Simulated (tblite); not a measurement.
## C$_{4}$H$_{9}$GeO: geometry relaxation (part 3 of 4)

The same run, continued: C$_{4}$H$_{9}$GeO, multiplicity 2; GFN2-xTB geometry optimisation, gas phase (tblite 0.8.0). It belongs to a series of runs on one base structure; here: H removed from Ge.

Geometry of the input (Å):
```
C  2.2551  1.2672  -0.5143
C  2.1843  -0.0714  -0.4572
Ge 0.9493  -1.0832  -1.4527
O  -0.7490  -0.7657  -1.1375
C  -1.0467  -0.2069  0.1097
C  -2.5315  0.0253  0.3011
H  3.0098  1.7277  0.1122
H  1.5853  1.8471  -1.1438
H  2.8868  -0.6351  0.2090
H  1.3318  -2.5280  -1.7485
H  -0.5755  0.8012  0.0934
H  -0.6279  -0.7448  0.9683
H  -2.6363  0.9652  0.8991
H  -3.0295  0.1748  -0.6715
H  -3.0105  -0.7652  0.9049
```

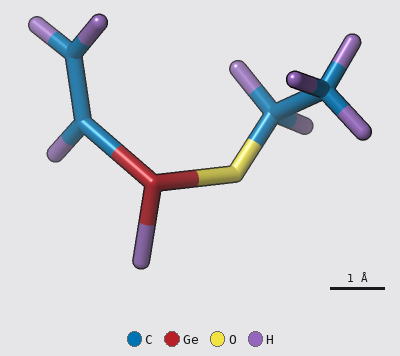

Figure 1. The geometry at step 111 of the log (stick view, seen on its broad side).

Trajectory as extended XYZ, continued:
```
15
Properties=species:S:1:pos:R:3:forces:R:3 step=85 energy=-519.23217
C     2.4951    1.3118   -0.6668   -0.0010   0.0050  -0.0080
C     2.2865    0.0190   -0.7922    0.0160   0.0040   0.0030
Ge    0.6376   -0.9028   -1.5779   -0.0190  -0.0050  -0.0030
O    -0.4202   -1.1113   -0.1415   -0.0190  -0.0030  -0.0130
C    -1.1364   -0.1745    0.6062    0.0180  -0.0160   0.0170
C    -2.5647   -0.0251    0.0927    0.0210   0.0080   0.0120
H     3.3815    1.7130   -0.1913   -0.0140   0.0120   0.0140
H     1.7971    2.0473   -1.0380   -0.0050  -0.0090  -0.0090
H     3.0030   -0.7068   -0.4274    0.0090   0.0020  -0.0050
H     1.0334   -2.4434   -1.5316    0.0100  -0.0070  -0.0020
H    -0.6354    0.8035    0.6116    0.0060  -0.0170  -0.0070
H    -1.1510   -0.5467    1.6390   -0.0330   0.0080  -0.0020
H    -3.1189    0.6638    0.7248   -0.0100  -0.0060   0.0000
H    -2.5534    0.3539   -0.9278    0.0180   0.0100  -0.0060
H    -3.0586   -0.9936    0.0926    0.0030   0.0140   0.0100
15
Properties=species:S:1:pos:R:3:forces:R:3 step=88 energy=-519.23278
C     2.4903    1.3156   -0.6679    0.0030   0.0150   0.0090
C     2.2808    0.0230   -0.7943    0.0080  -0.0030   0.0120
Ge    0.6340   -0.9109   -1.5796    0.0100   0.0010   0.0050
O    -0.4266   -1.1219   -0.1460    0.0030  -0.0010   0.0040
C    -1.1332   -0.1807    0.6045   -0.0230  -0.0110   0.0030
C    -2.5598   -0.0196    0.0922   -0.0140  -0.0010  -0.0060
H     3.3777    1.7162   -0.1916   -0.0310  -0.0070   0.0020
H     1.7929    2.0547   -1.0340   -0.0010  -0.0290  -0.0180
H     2.9967   -0.7039   -0.4288    0.0030   0.0180  -0.0170
H     1.0413   -2.4488   -1.5207    0.0070  -0.0040  -0.0120
H    -0.6248    0.7923    0.6113    0.0260   0.0090  -0.0060
H    -1.1560   -0.5525    1.6363   -0.0030  -0.0130   0.0220
H    -3.1115    0.6694    0.7263    0.0000   0.0080  -0.0040
H    -2.5470    0.3608   -0.9284    0.0110   0.0010   0.0140
H    -3.0593   -0.9857    0.0932    0.0040   0.0190  -0.0090
15
Properties=species:S:1:pos:R:3:forces:R:3 step=92 energy=-519.23348
C     2.4825    1.3182   -0.6662   -0.0230  -0.0150  -0.0020
C     2.2746    0.0247   -0.7866   -0.0030  -0.0040  -0.0140
Ge    0.6322   -0.9169   -1.5752    0.0160  -0.0010   0.0020
O    -0.4357   -1.1379   -0.1467    0.0130  -0.0040   0.0150
C    -1.1312   -0.1870    0.6033    0.0210   0.0100   0.0100
C    -2.5565   -0.0136    0.0923    0.0110   0.0110   0.0100
H     3.3688    1.7209   -0.1921   -0.0120   0.0140   0.0070
H     1.7819    2.0515   -1.0362   -0.0080  -0.0010  -0.0100
H     2.9961   -0.6975   -0.4256    0.0100  -0.0100   0.0060
H     1.0505   -2.4527   -1.5264    0.0000   0.0000  -0.0050
H    -0.6082    0.7798    0.6003   -0.0190  -0.0140   0.0180
H    -1.1551   -0.5515    1.6388    0.0060  -0.0130  -0.0150
H    -3.1040    0.6753    0.7295    0.0000   0.0280  -0.0080
H    -2.5372    0.3696   -0.9264   -0.0100   0.0140  -0.0040
H    -3.0631   -0.9749    0.0896   -0.0030  -0.0130  -0.0110
15
Properties=species:S:1:pos:R:3:forces:R:3 step=95 energy=-519.23424
C     2.4791    1.3231   -0.6726   -0.0050  -0.0190  -0.0050
C     2.2754    0.0289   -0.7941    0.0070  -0.0030   0.0070
Ge    0.6326   -0.9246   -1.5651   -0.0120  -0.0040  -0.0080
O    -0.4406   -1.1467   -0.1384    0.0270   0.0060  -0.0030
C    -1.1370   -0.1976    0.6139    0.0280  -0.0240   0.0110
C    -2.5553   -0.0050    0.0893    0.0280  -0.0020  -0.0050
H     3.3689    1.7274   -0.2054   -0.0210   0.0100  -0.0030
H     1.7748    2.0551   -1.0369   -0.0250   0.0060  -0.0040
H     3.0069   -0.6883   -0.4431    0.0060  -0.0170   0.0130
H     1.0593   -2.4581   -1.5110   -0.0010   0.0040  -0.0010
H    -0.6025    0.7619    0.6278   -0.0240   0.0130   0.0240
H    -1.1751   -0.5774    1.6430    0.0000   0.0020   0.0010
H    -3.1043    0.6904    0.7193    0.0170  -0.0160   0.0010
H    -2.5178    0.3821   -0.9267   -0.0090   0.0240  -0.0360
H    -3.0687   -0.9632    0.0724   -0.0150   0.0210   0.0090
15
Properties=species:S:1:pos:R:3:forces:R:3 step=98 energy=-519.23544
C     2.4614    1.3258   -0.6739    0.0020   0.0260  -0.0190
C     2.2718    0.0295   -0.7946    0.0110  -0.0200   0.0110
Ge    0.6365   -0.9396   -1.5631   -0.0100   0.0030  -0.0220
O    -0.4432   -1.1628   -0.1415    0.0270   0.0230   0.0010
C    -1.1314   -0.2120    0.6157   -0.0400   0.0110  -0.0310
C    -2.5451    0.0102    0.0869   -0.0140  -0.0110  -0.0460
H     3.3459    1.7418   -0.2057   -0.0230  -0.0060  -0.0080
H     1.7535    2.0528   -1.0441   -0.0230  -0.0280   0.0150
H     3.0119   -0.6803   -0.4443   -0.0150   0.0010   0.0160
H     1.0748   -2.4692   -1.5020   -0.0040  -0.0020   0.0000
H    -0.5865    0.7400    0.6457    0.0160   0.0280   0.0200
H    -1.1858   -0.6037    1.6385    0.0080  -0.0040   0.0300
H    -3.0864    0.7135    0.7164    0.0470  -0.0470   0.0140
H    -2.5091    0.4027   -0.9293    0.0430  -0.0160   0.0210
H    -3.0727   -0.9407    0.0679   -0.0260   0.0410  -0.0030
15
Properties=species:S:1:pos:R:3:forces:R:3 step=101 energy=-519.23770
C     2.4224    1.3257   -0.6721   -0.0050  -0.0030  -0.0040
C     2.2631    0.0237   -0.7809   -0.0150   0.0180  -0.0390
Ge    0.6449   -0.9626   -1.5701    0.0250   0.0080  -0.0030
O    -0.4458   -1.1892   -0.1562    0.0010   0.0460  -0.0090
C    -1.1177   -0.2309    0.6071   -0.0010   0.0330   0.0050
C    -2.5273    0.0328    0.0839   -0.0070  -0.0170   0.0200
H     3.2867    1.7672   -0.1919    0.0140   0.0000  -0.0020
H     1.7053    2.0342   -1.0607   -0.0300  -0.0450   0.0180
H     3.0141   -0.6689   -0.4192   -0.0380   0.0120   0.0250
H     1.0995   -2.4878   -1.5093   -0.0170  -0.0090   0.0050
H    -0.5544    0.7113    0.6474    0.0190   0.0030  -0.0050
H    -1.1717   -0.6286    1.6296   -0.0410   0.0040  -0.0260
H    -3.0421    0.7445    0.7244    0.0370   0.0090   0.0270
H    -2.4914    0.4331   -0.9290    0.0670  -0.0350   0.0260
H    -3.0900   -0.8964    0.0693   -0.0080  -0.0240  -0.0380
15
Properties=species:S:1:pos:R:3:forces:R:3 step=105 energy=-519.24196
C     2.3618    1.3346   -0.6881   -0.0160  -0.0240   0.0490
C     2.2502    0.0275   -0.7942   -0.0230   0.0200   0.0240
Ge    0.6570   -1.0055   -1.5681   -0.0020  -0.0100  -0.0050
O    -0.4443   -1.2252   -0.1598   -0.0050   0.0120  -0.0280
C    -1.1105   -0.2761    0.6182    0.0590  -0.0420   0.0320
C    -2.4903    0.0746    0.0726    0.0340   0.0390   0.0430
H     3.2029    1.8144   -0.2027    0.0070  -0.0170  -0.0240
H     1.6111    2.0057   -1.0746   -0.0390   0.0290  -0.0270
H     3.0182   -0.6364   -0.4177    0.0000  -0.0140   0.0000
H     1.1406   -2.5216   -1.4704   -0.0270   0.0000  -0.0020
H    -0.5089    0.6373    0.7186    0.0000   0.0290  -0.0060
H    -1.2176   -0.7141    1.6181   -0.0100  -0.0240   0.0310
H    -2.9552    0.8089    0.7255   -0.0380   0.0110  -0.0210
H    -2.3957    0.4906   -0.9269    0.0070   0.0300  -0.0670
H    -3.1237   -0.8067    0.0218    0.0530  -0.0400   0.0000
15
Properties=species:S:1:pos:R:3:forces:R:3 step=108 energy=-519.24345
C     2.3408    1.3396   -0.6891   -0.0210  -0.0080  -0.0130
C     2.2404    0.0317   -0.7972   -0.0090   0.0080   0.0230
Ge    0.6585   -1.0221   -1.5652   -0.0100   0.0080   0.0000
O    -0.4452   -1.2397   -0.1586   -0.0110   0.0130  -0.0080
C    -1.1067   -0.2931    0.6258   -0.0150   0.0230  -0.0350
C    -2.4744    0.0920    0.0684   -0.0080   0.0010  -0.0160
H     3.1844    1.8236   -0.2115   -0.0160  -0.0070  -0.0200
H     1.5858    2.0056   -1.0803   -0.0100   0.0010   0.0210
H     3.0191   -0.6248   -0.4286   -0.0120  -0.0090   0.0110
H     1.1559   -2.5317   -1.4506   -0.0250  -0.0080  -0.0050
H    -0.4942    0.6101    0.7467    0.0240   0.0180   0.0180
H    -1.2432   -0.7455    1.6150    0.0290  -0.0230   0.0430
H    -2.9344    0.8311    0.7213   -0.0070  -0.0240  -0.0360
H    -2.3702    0.5120   -0.9313    0.0380   0.0000   0.0180
H    -3.1210   -0.7808    0.0076    0.0520   0.0060  -0.0020
15
Properties=species:S:1:pos:R:3:forces:R:3 step=111 energy=-519.24813
C     2.2382    1.3452   -0.6920    0.0080   0.0410  -0.0860
C     2.1948    0.0339   -0.7964   -0.0690  -0.0030  -0.0210
Ge    0.6562   -1.0763   -1.5683   -0.0300   0.0200   0.0510
O    -0.4441   -1.2899   -0.1568   -0.0460   0.0300   0.0500
C    -1.0832   -0.3386    0.6423    0.0150   0.0040   0.0060
C    -2.4044    0.1465    0.0535   -0.0180  -0.0340  -0.0210
H     3.0689    1.8565   -0.2205   -0.0420   0.0350   0.0090
H     1.4649    1.9871   -1.0986    0.0700  -0.1030   0.0900
H     2.9938   -0.5941   -0.4214   -0.0110   0.0260   0.0150
H     1.1900   -2.5703   -1.4208   -0.0260  -0.0190  -0.0140
H    -0.4316    0.5297    0.8074    0.0650  -0.0070   0.0530
H    -1.2754   -0.8159    1.6160    0.0530   0.0300  -0.1120
H    -2.8405    0.8933    0.7151   -0.0020  -0.0320  -0.0740
H    -2.2332    0.5842   -0.9306    0.0050   0.0060   0.0600
H    -3.0989   -0.6833   -0.0564    0.0280   0.0060  -0.0070
15
Properties=species:S:1:pos:R:3:forces:R:3 step=114 energy=-519.25227
C     2.0910    1.3409   -0.7012    0.0860   0.0360   0.0550
C     2.1148    0.0290   -0.7910   -0.0170  -0.0930   0.0370
Ge    0.6274   -1.1306   -1.5628   -0.0960  -0.0740   0.0130
O    -0.4497   -1.3572   -0.1319    0.0330   0.0460   0.0860
C    -1.0371   -0.3722    0.6664    0.2280  -0.0190   0.1820
C    -2.2884    0.2062    0.0295    0.0980   0.0890   0.2030
H     2.8860    1.8963   -0.2198   -0.0180   0.0520   0.0200
H     1.2871    1.9381   -1.1065    0.0160  -0.0400  -0.0230
H     2.9260   -0.5633   -0.3799   -0.0210   0.0880  -0.0620
H     1.1844   -2.6217   -1.4375   -0.0210   0.0180  -0.0020
H    -0.3251    0.4477    0.8638   -0.0220  -0.1080   0.0020
H    -1.2814   -0.8407    1.6349    0.0130   0.0130  -0.1950
H    -2.7314    0.9446    0.6924   -0.0520   0.0020  -0.0400
H    -2.0104    0.6692   -0.9062    0.0070   0.2020  -0.2650
H    -2.9975   -0.5785   -0.1777   -0.2330  -0.2110  -0.0110
15
Properties=species:S:1:pos:R:3:forces:R:3 step=118 energy=-519.26601
C     2.0498    1.3416   -0.7189   -0.0500   0.0850  -0.0030
C     2.0939    0.0305   -0.8076    0.0250  -0.0690   0.0110
Ge    0.5921   -1.1544   -1.5291   -0.0080  -0.0050   0.0040
O    -0.4201   -1.3828   -0.0570    0.0080   0.0100   0.0020
C    -1.0311   -0.3937    0.7147   -0.0020   0.0270  -0.0130
C    -2.2246    0.2353    0.0028   -0.0120   0.0060  -0.0260
H     2.8343    1.9301   -0.2595    0.0020  -0.0190   0.0060
H     1.2175    1.9094   -1.1103    0.0190   0.0020   0.0030
H     2.9325   -0.5390   -0.4263    0.0020   0.0050  -0.0230
H     1.1623   -2.6376   -1.4255   -0.0020  -0.0040   0.0140
H    -0.3067    0.3904    0.9831   -0.0270  -0.0220  -0.0100
H    -1.3662   -0.8794    1.6398   -0.0080  -0.0020  -0.0130
H    -2.7118    0.9629    0.6483    0.0250  -0.0210  -0.0160
H    -1.8850    0.7306   -0.9086   -0.0060  -0.0140   0.0470
H    -2.9413   -0.5360   -0.2734    0.0340   0.0210   0.0190
15
Properties=species:S:1:pos:R:3:forces:R:3 step=121 energy=-519.26676
C     2.0158    1.3422   -0.7203   -0.0410   0.0610  -0.0210
C     2.0762    0.0312   -0.8104    0.0270  -0.0330   0.0040
Ge    0.5863   -1.1709   -1.5284    0.0100   0.0080  -0.0070
O    -0.4152   -1.3937   -0.0515   -0.0100   0.0000   0.0140
C    -1.0232   -0.4040    0.7211   -0.0180   0.0390  -0.0150
C    -2.1956    0.2519   -0.0036    0.0190  -0.0620  -0.0200
H     2.7949    1.9376   -0.2601   -0.0120  -0.0170   0.0040
H     1.1791    1.9031   -1.1150    0.0400  -0.0230   0.0210
H     2.9213   -0.5282   -0.4277   -0.0060   0.0120  -0.0250
H     1.1621   -2.6513   -1.4151    0.0050  -0.0040   0.0110
H    -0.2910    0.3660    1.0103   -0.0370  -0.0350  -0.0150
H    -1.3815   -0.8975    1.6336   -0.0070   0.0210  -0.0120
H    -2.6824    0.9785    0.6406    0.0020   0.0100   0.0170
H    -1.8343    0.7518   -0.9038   -0.0030  -0.0180   0.0370
H    -2.9170   -0.5089   -0.2973    0.0310   0.0410   0.0070
15
Properties=species:S:1:pos:R:3:forces:R:3 step=124 energy=-519.26775
C     2.0011    1.3461   -0.7289    0.0100  -0.0100  -0.0020
C     2.0689    0.0355   -0.8270   -0.0050   0.0050  -0.0010
Ge    0.5776   -1.1790   -1.5191    0.0120  -0.0240  -0.0140
O    -0.4092   -1.3992   -0.0320    0.0020  -0.0290  -0.0090
C    -1.0297   -0.4137    0.7343   -0.0170  -0.0140   0.0150
C    -2.1759    0.2590   -0.0116    0.0050   0.0210   0.0060
H     2.7816    1.9366   -0.2650   -0.0130   0.0110  -0.0140
H     1.1630    1.9068   -1.1177    0.0090  -0.0090   0.0250
H     2.9209   -0.5202   -0.4566    0.0070   0.0050  -0.0030
H     1.1640   -2.6557   -1.3904    0.0030   0.0120  -0.0010
H    -0.2983    0.3442    1.0489   -0.0070   0.0130   0.0060
H    -1.4172   -0.9131    1.6320    0.0080   0.0200  -0.0110
H    -2.6670    0.9866    0.6294   -0.0080  -0.0020  -0.0010
H    -1.7857    0.7638   -0.8963   -0.0130  -0.0160   0.0120
H    -2.8985   -0.4898   -0.3276    0.0070   0.0190  -0.0100
15
Properties=species:S:1:pos:R:3:forces:R:3 step=128 energy=-519.26862
C     1.9806    1.3511   -0.7398   -0.0140  -0.0130   0.0260
C     2.0537    0.0402   -0.8307    0.0280   0.0010  -0.0110
Ge    0.5703   -1.1970   -1.5033    0.0100  -0.0030  -0.0060
O    -0.4140   -1.4228   -0.0144   -0.0120   0.0230   0.0090
C    -1.0382   -0.4350    0.7479    0.0100   0.0170  -0.0020
C    -2.1476    0.2753   -0.0192    0.0020   0.0060  -0.0050
H     2.7656    1.9512   -0.2948   -0.0220  -0.0090  -0.0270
H     1.1261    1.9020   -1.1056    0.0110   0.0020   0.0130
H     2.9219   -0.5056   -0.4827   -0.0030   0.0040  -0.0010
H     1.1772   -2.6625   -1.3676    0.0070  -0.0010  -0.0010
H    -0.3022    0.3065    1.0931   -0.0110  -0.0210  -0.0090
H    -1.4579   -0.9371    1.6284   -0.0110   0.0040  -0.0020
H    -2.6414    1.0052    0.6163   -0.0060   0.0010   0.0220
H    -1.7202    0.7844   -0.8832    0.0060  -0.0020  -0.0090
H    -2.8786   -0.4480   -0.3719    0.0040  -0.0080   0.0030
15
Properties=species:S:1:pos:R:3:forces:R:3 step=131 energy=-519.26906
C     1.9566    1.3503   -0.7451   -0.0040  -0.0070  -0.0040
C     2.0447    0.0406   -0.8409    0.0110   0.0170   0.0040
Ge    0.5677   -1.2132   -1.4955    0.0030   0.0210   0.0080
O    -0.4124   -1.4317   -0.0017   -0.0100  -0.0020  -0.0010
C    -1.0444   -0.4481    0.7592   -0.0060   0.0120   0.0000
C    -2.1231    0.2912   -0.0245    0.0080   0.0080  -0.0090
H     2.7419    1.9597   -0.3147   -0.0100  -0.0070  -0.0040
H     1.0933    1.8940   -1.1001   -0.0030  -0.0070   0.0100
H     2.9229   -0.4937   -0.5015    0.0080  -0.0060  -0.0090
H     1.1934   -2.6685   -1.3501    0.0010  -0.0140   0.0070
H    -0.3078    0.2775    1.1337   -0.0040  -0.0150   0.0020
H    -1.4954   -0.9584    1.6202    0.0070   0.0160  -0.0160
H    -2.6202    1.0218    0.6088    0.0120  -0.0090   0.0020
H    -1.6633    0.8012   -0.8721   -0.0180   0.0010   0.0090
H    -2.8583   -0.4146   -0.4033    0.0070  -0.0080  -0.0010
15
Properties=species:S:1:pos:R:3:forces:R:3 step=134 energy=-519.26930
C     1.9480    1.3503   -0.7466    0.0000  -0.0020   0.0040
C     2.0457    0.0414   -0.8400    0.0000  -0.0140   0.0030
Ge    0.5695   -1.2164   -1.4912    0.0120   0.0020  -0.0070
O    -0.4149   -1.4363   -0.0013    0.0000  -0.0010  -0.0040
C    -1.0460   -0.4524    0.7600   -0.0010   0.0000  -0.0050
C    -2.1145    0.2980   -0.0264   -0.0030  -0.0090   0.0130
H     2.7299    1.9662   -0.3204   -0.0040   0.0030  -0.0010
H     1.0782    1.8855   -1.0984   -0.0030   0.0010   0.0080
H     2.9284   -0.4880   -0.5042    0.0030   0.0030  -0.0110
H     1.1953   -2.6739   -1.3470   -0.0030   0.0000   0.0080
H    -0.3070    0.2640    1.1460    0.0010   0.0000  -0.0020
H    -1.5079   -0.9650    1.6129    0.0000   0.0060   0.0090
H    -2.6082    1.0287    0.6089   -0.0040  -0.0030   0.0030
H    -1.6493    0.8086   -0.8691    0.0040   0.0130  -0.0160
H    -2.8517   -0.4027   -0.4107    0.0000   0.0020  -0.0020
```

Timing: the GFN2-xTB geometry optimisation behind this (15 atoms in its input) took 1.5 s of wall time on one thread of Arm Neoverse N1, with a peak memory of 0.18 GiB. The host was shared with other jobs, which can slow a run.
